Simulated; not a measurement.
NH4···CH2O2 (SMILES [NH4+].OC=O) (charge +1)

```xyz
10

N     0.1471   -0.0319   -1.9534
H     1.1111    0.1584   -2.2272
H    -0.1242   -0.9459   -2.3140
H    -0.4578    0.6800   -2.3619
H     0.0743   -0.0097   -0.8826
O    -0.0231    0.1643    2.8750
C    -0.4020   -0.1403    1.6704
O     0.2050    0.1654    0.6608
H     0.8081    0.6680    2.8559
H    -1.3384   -0.7085    1.6770
```

Geometry: PBE0-D4/def2-TZVP.

All numbers below come from RKS PBE0-D4/def2-TZVPPD.

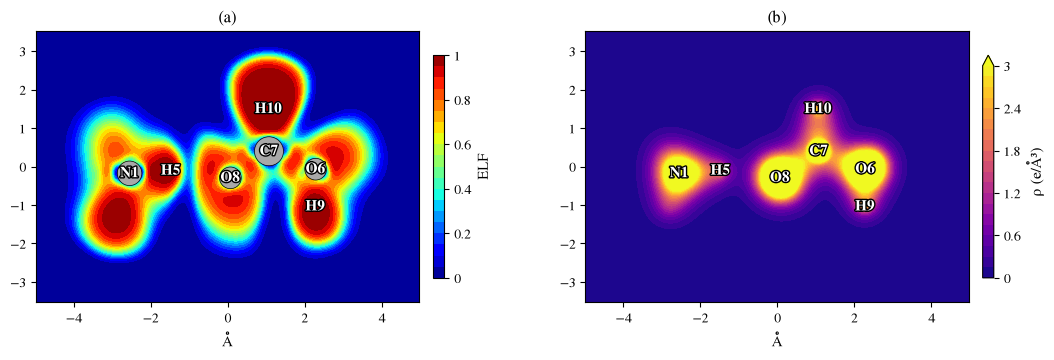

Figure 1. (a) ELF; (b) total electron density on the plane of atoms C7, O6 and H9. Grey discs cover the atomic cores in the ELF map.

Q: Read the bonding off the picture.

A:
- The section cuts through N, H, O and C sites.
- O8···H5 (1.56 Å): the density falls to about 0.43 e/Å³ on the way; the ELF dips to about 0.25 between them; by its geometry a hydrogen bond between the two molecules, with no shared pair.
- C–O (1.22 Å): the density is about 3.3 e/Å³ at the midpoint; the ELF peaks at about 0.85 between the atoms: a short, multiple covalent bond.
- O–H (0.97 Å): ρ at the midpoint is about 3.8 e/Å³; the ELF climbs to about 1 towards the hydrogen, as it does in any bond to H; a covalent bond by its length.
- C–O (1.30 Å): the density is about 2.7 e/Å³ at the midpoint; the ELF peaks at about 0.90 between the atoms (a short, strongly polar bond).
- C–H (1.10 Å): the density is about 2.2 e/Å³ at the midpoint; the ELF climbs to about 1 towards the hydrogen (an ordinary covalent bond to hydrogen).
- The ELF also peaks beside O8 and O6, away from the bonds: lone-pair regions.

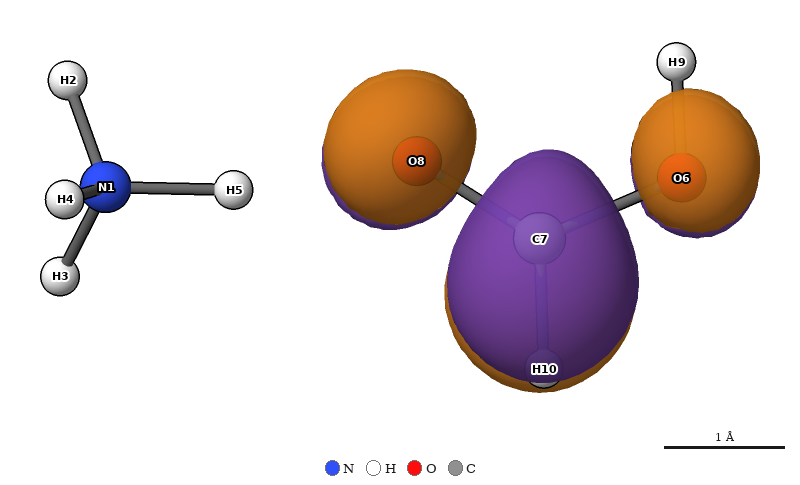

Figure 2. The LUMO at ±0.15 Å⁻³ᐟ² (orange and purple are the two phases), seen across its widest extent.

Q: Where does this orbital lie, and at what energy?

A: Its weight (Hirshfeld) is mainly on C7 (about 50 %), O8 (about 25 %), O6 (about 15 %) and H10 (about 10 %). Its energy is −4.86 eV.

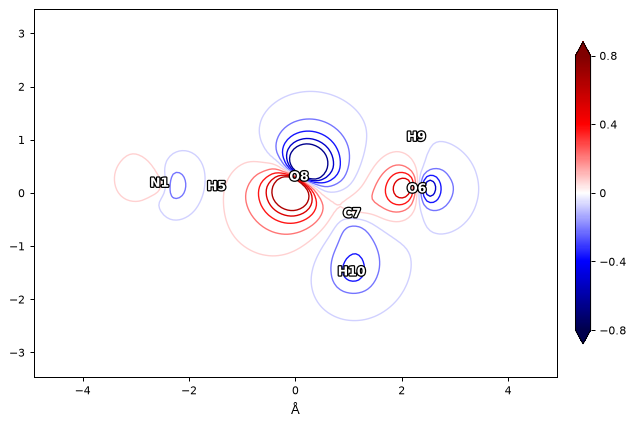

Figure 3. One frontier orbital on the plane of atoms O6, C7 and O8 (values in Å⁻³ᐟ²; the overall sign is arbitrary).

Q: Which orbital is it: HOMO or LUMO?

A: The HOMO, at −13.60 eV. It lies mainly on O8 (about 65 %), C7 (about 10 %), O6 (about 10 %) and H10 (about 5 %).

Cost: the PBE0-D4/def2-TZVPPD run behind this (10 atoms in its input) took 2.1 s of wall time on 4 threads of AMD EPYC 7R43. Launch command: `dft run in.yaml --threads 4 --pin off --events-out ev --progress --plain --max-ram 9574MiB`. The host was shared, and the program was a development build.
